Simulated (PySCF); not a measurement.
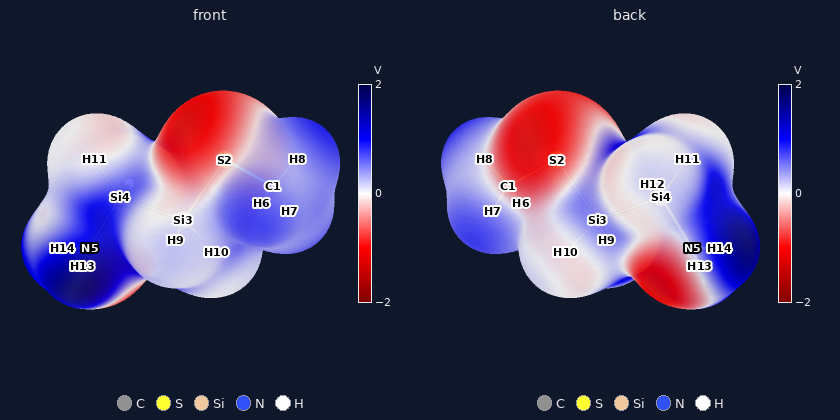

*CH9NSSi2 (SMILES CS[SiH2][SiH2]N). The electrostatic potential painted on the density surface at 0.002 e/bohr³, seen from the front and from behind; red is negative and blue positive.*

Geometry: GFN2-xTB.

These are results of PySCF, PBE0/def2-SVPD, SCF density, gas phase, not measurements.

```xyz
14

C    -3.1380   -0.1104   -0.0697
S    -1.6930   -0.8958    0.6986
Si   -0.1222    0.2475   -0.2292
Si    1.8841   -0.6119    0.4824
N     3.0254    0.4483   -0.2580
H    -3.1670    0.9408    0.2003
H    -3.0827   -0.2226   -1.1483
H    -4.0170   -0.6183    0.3128
H    -0.4273    1.6432    0.1257
H    -0.4276    0.1759   -1.6634
H     2.0009   -0.7150    1.9492
H     2.2295   -1.9267   -0.0636
H     2.9332    1.4436   -0.1341
H     4.0011    0.2010   -0.2247
```

Describe the electrostatic potential map.

Answer. The most negative region (about −1.2 V) lies over S2 and N5, the most positive (about +1.8 V) over H13 and H14.

Time and hardware: the TDDFT PBE0/def2-SVPD run behind this (14 atoms in its input) needed 31 s of wall time on one thread of Intel Xeon Platinum 8259CL, with a peak memory of 0.77 GiB. The host was shared, so the time is rough.
